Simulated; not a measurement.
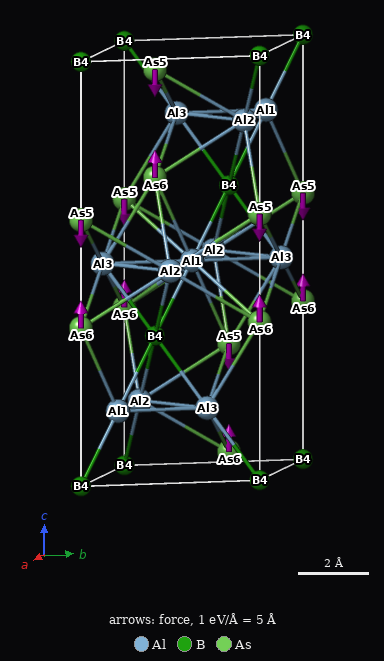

Starting geometry of solid Al$_{3}$BAs$_{2}$ (a generated structure, set up in R-3m) (coarse preliminary run) with the computed forces as purple arrows. Style: ball-and-stick. Shown: the conventional cell (3 times the calculation's cell), slightly off an axis. Lengths and directions refer to the drawn axes.

The calculation used DFT PBE, scalar-relativistic, plane waves, PAW.

The input:
```yaml
crystal:
  lattice:
    - [2.67207279, 1.54272195, 4.08840732]
    - [-2.67207279, 1.54272195, 4.08840732]
    - [0.0, -3.08544389, 4.08840732]
  atoms:
    - { symbol: Al, position: [0.0, 0.5, 0.0] }
    - { symbol: Al, position: [0.5, 0.0, 0.0] }
    - { symbol: Al, position: [0.0, 0.0, 0.5] }
    - { symbol: B, position: [0.0, 0.0, 0.0] }
    - { symbol: As, position: [0.62722945, 0.62722945, 0.62722945] }
    - { symbol: As, position: [0.37277055, 0.37277055, 0.37277055] }
basis:
  ecutwfc: 420
kpoints:
  mp_grid: { grid: [6, 6, 6] }
hamiltonian:
  xc: pbe
scf:
  occupations: { method: gaussian, width: 0.1 }
  lower_state_search: "off"
output:
  forces: true
  stress: true
  eigenvalues: true
relax:
  adjacent_minimum: "off"
  f_tol: 0.04
  max_steps: 70
  cell: { stress_tol: 0.4 }
```

Launched with:
```bash
dft run input.yaml --threads 1 --pin off --max-ram 2560MiB --backend cpu --events-out ev --progress --plain --runs-dir out
```

**Is this structure relaxed? If not, where do the atoms go?**

It isn't relaxed: the largest force vector, on As atoms, is 0.16 eV/Å. Measured relative to the changing cell, the final displacements run against the starting forces (cosine between the two patterns −1.00). The energy falls by 294 meV per atom in 12 accepted moves (14 points after the start). The largest force component goes from 0.16 to 0.0081 eV/Å. The pressure goes from −4.97 to 0.04 GPa. The SCF was repeated twice at an unchanged geometry on a basis and grid sized afresh for the cell, which shifted the energy by 12.2 meV per atom at most. The largest moves relative to the cell, 0.075 Å, are those of As5 and As6. As5 goes along +c. Al and B stay in place. The volume changes by +1.0 %, with a = b 5.344 → 6.363 Å (+19.1 %), c 12.265 → 8.736 Å (−28.8 %). Near-neighbour distances that change, for instance: As5–As6 3.121 → 2.372 Å, Al1–Al2 2.672 → 3.181 Å, As5–As6 (another image) 3.234 → 3.713 Å, Al1–As5 2.961 → 2.520 Å. New near contacts form: As5–As6 (3.12 → 2.37 Å). Bond angles that change, for instance: B4–Al2–As6 111.6° → 81.6°, B4–Al2–As5 68.4° → 98.4°, Al1–B4–Al2 117.1° → 94.5°. The space group stays R-3m (No. 166). The run took 98 s on 1 thread of Intel(R) Xeon(R) Processor @ 2.70GHz (shared host), peak memory 0.43 GiB.
